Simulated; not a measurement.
**Single-point calculation, with input and output: SnH₂O₂F (charge −1)**

- system: SnH₂O₂F, charge −1, multiplicity 2
- method: UKS CAM-B3LYP/def2-SVPD

The geometry comes from this level: PBE0-D4/def2-TZVP.

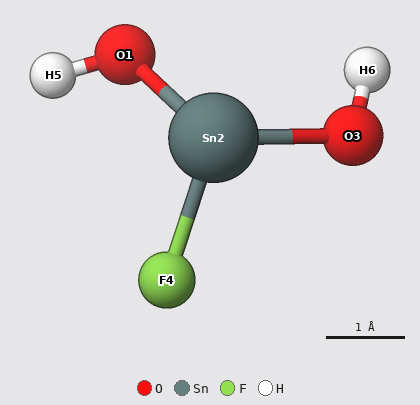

The structure as given in the input (ball-and-stick view, seen at a tilt; atoms are numbered from 1 in the order of the input). Sticks mark near contacts. Bond lengths as drawn: F–Sn 1.93 Å, H–O 0.96 Å and O–Sn 1.96 to 1.97 Å.

**Outcome**

| quantity | value |
| --- | --- |
| outcome | refused by the program |
| hardware | 4 threads of Arm Neoverse V2, 23 GiB of memory available, shared host |

**What went wrong**

This input holds a deliberate fault: the charge and multiplicity don't fit the number of electrons. The program refused the input: “a molecule whose nuclei and cores have a total charge of 49 cannot have a net charge of -1 together with 1 unpaired electrons”

**The input**
```yaml
crystal:
  periodic: [false, false, false]
  atoms:
    - {symbol: O, position_ang: [-0.564866, 1.306949, -0.485438]}
    - {symbol: Sn, position_ang: [-0.507683, -0.463368, 0.372846]}
    - {symbol: O, position_ang: [1.337767, -0.679870, 0.999347]}
    - {symbol: F, position_ang: [-0.716153, -1.757087, -1.038539]}
    - {symbol: H, position_ang: [-1.224547, 1.372521, -1.183340]}
    - {symbol: H, position_ang: [1.717683, 0.156854, 1.288923]}
basis:
  gaussian: {orbitals: def2-SVPD, nuclear_model: gaussian}
total_charge: -1
magnetization: {spin_polarized: true, initial_magnetization: 1}
hamiltonian: {xc: {name: CAM-B3LYP}}
output: {forces: true}
```

Launch command:
```bash
dft run in.yaml --threads 4 --pin off --events-out ev --progress --plain --max-ram 10444MiB
```

**Output**
```
Error: a molecule whose nuclei and cores have a total charge of 49 cannot have a net charge of -1 together with 1 unpaired electrons
```

The run behind this (6 atoms in its input) lasted 0.05 s of wall time on 4 threads of Arm Neoverse V2. The machine was shared, so the time is rough. The program was a development build.
